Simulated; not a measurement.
## Electronic structure of CH$_{4}$AlClO···SiH$_{4}$ in real space

```xyz
13

Al   -0.0114   -1.4311   -0.4750
Si    0.9910    2.1880    0.3387
C    -1.9131   -1.2621   -0.1220
O     1.1297   -1.1973    0.7479
H     0.2031    1.3635   -0.6180
Cl    0.7154   -2.0263   -2.3724
H     0.8591    3.6073   -0.0646
H     2.4131    1.7861    0.2728
H     0.4538    2.0022    1.7023
H    -2.4254   -0.7144   -0.9174
H    -2.0954   -0.7470    0.8241
H    -2.3832   -2.2485   -0.0591
H     2.0632   -1.3206    0.7426
```

Computed with an electronic-structure code, RHF/def2-SVP.

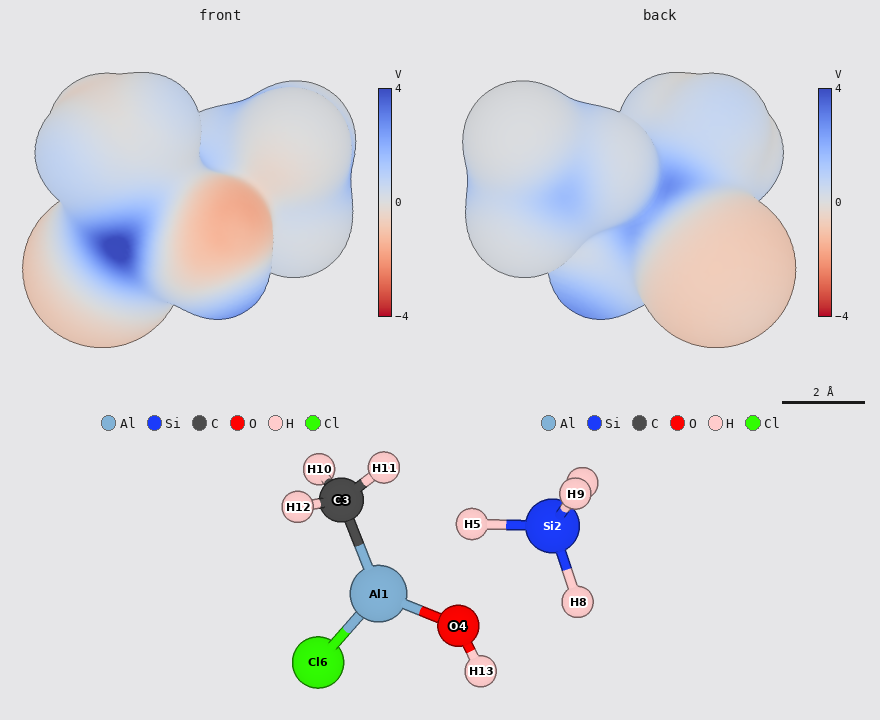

Figure 1. The molecular electrostatic potential painted on the density surface at 0.002 e/bohr³, seen from the front and from behind; the colour scale runs from red (negative) to blue (positive). The bare structure is drawn below in the same view.

### Describe the electrostatic potential map.

The most negative region (about −1.5 V, or −35 kcal/mol for a unit charge) lies over O4, the most positive (about +3.8 V, or +88 kcal/mol for a unit charge) over Al1. O4 is a likely acceptor of a hydrogen bond.

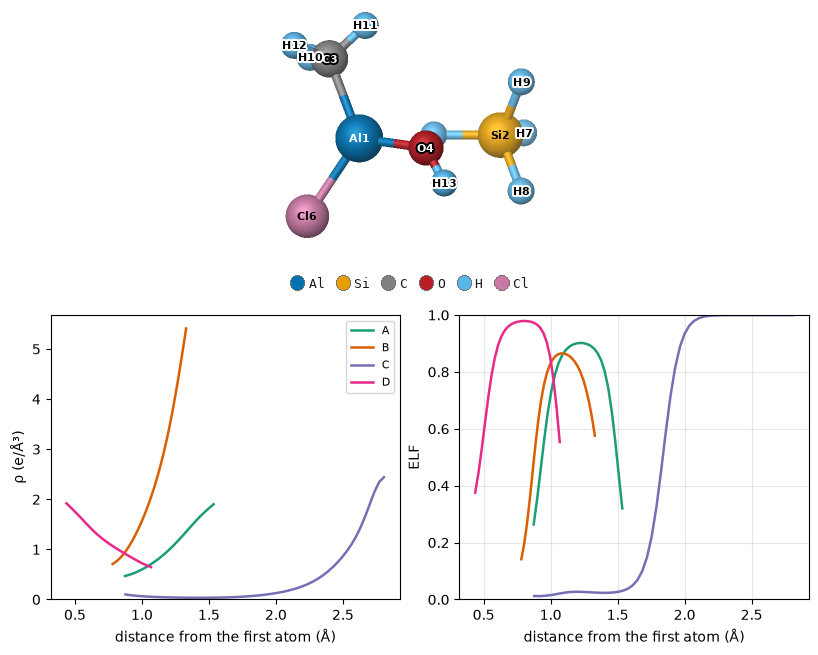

Figure 2. Total electron density and ELF along straight lines between neighbouring atoms. The curves leave out the atomic cores. The structure is drawn too.

### Which curve belongs to which contact (Al–Cl, Al–H, Al–O and C–Al)? The first atom named is at distance zero.

Curve A: Al–Cl (2.12 Å): the density is about 0.69 e/Å³ at the midpoint; the ELF peaks at about 0.90 in the valence shell of Cl, 0.9 Å from its nucleus, and is about 0.85 at the midpoint. Curve B: Al–O (1.69 Å): ρ is about 0.85 e/Å³ halfway; the ELF peaks at about 0.85 in the valence shell of O, 0.6 Å from its nucleus, and is about 0.35 at the midpoint. Curve C: Al1···H5 (2.81 Å): the density falls to about 0.03 e/Å³ on the way; the ELF climbs to about 1 towards the hydrogen. Curve D: C–Al (1.94 Å): ρ is about 0.77 e/Å³ halfway; the ELF peaks at about 1 between the atoms: a shared but strongly polarised pair.

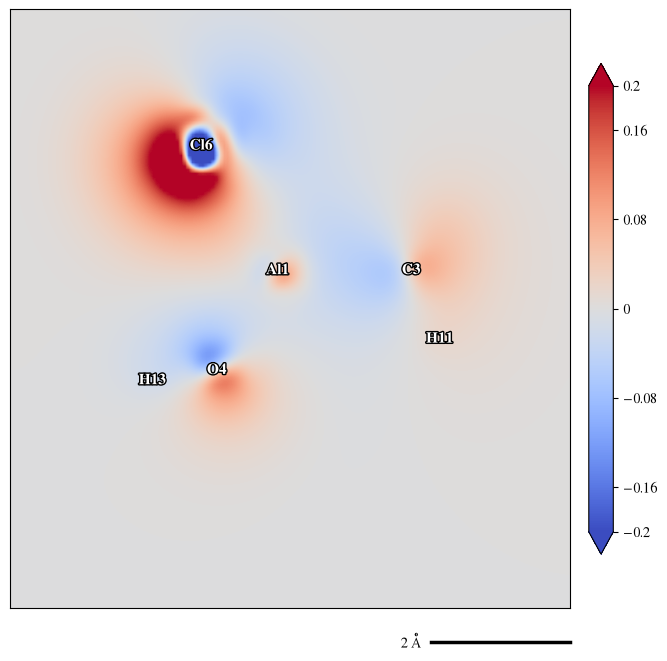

Figure 3. The HOMO−1 on the plane of atoms Al1, O4 and H13 (values in Å⁻³ᐟ²; the overall sign is arbitrary).

### Where does this orbital lie, and at what energy?

By Hirshfeld shares it lies mainly on Cl6 (about 90 %); largely a lone pair of Cl6. Its energy is −12.38 eV.

Cost: the run behind this (13 atoms in its input) took 43 s of wall time on 2 threads of Arm Neoverse V1, with a peak memory of 0.27 GiB. The command was `dft run input.yaml --threads 2 --pin off --max-ram 3072MiB --backend cpu --events-out ev --progress --plain --runs-dir out`. The host was shared, so the time is rough. The program was a development build.
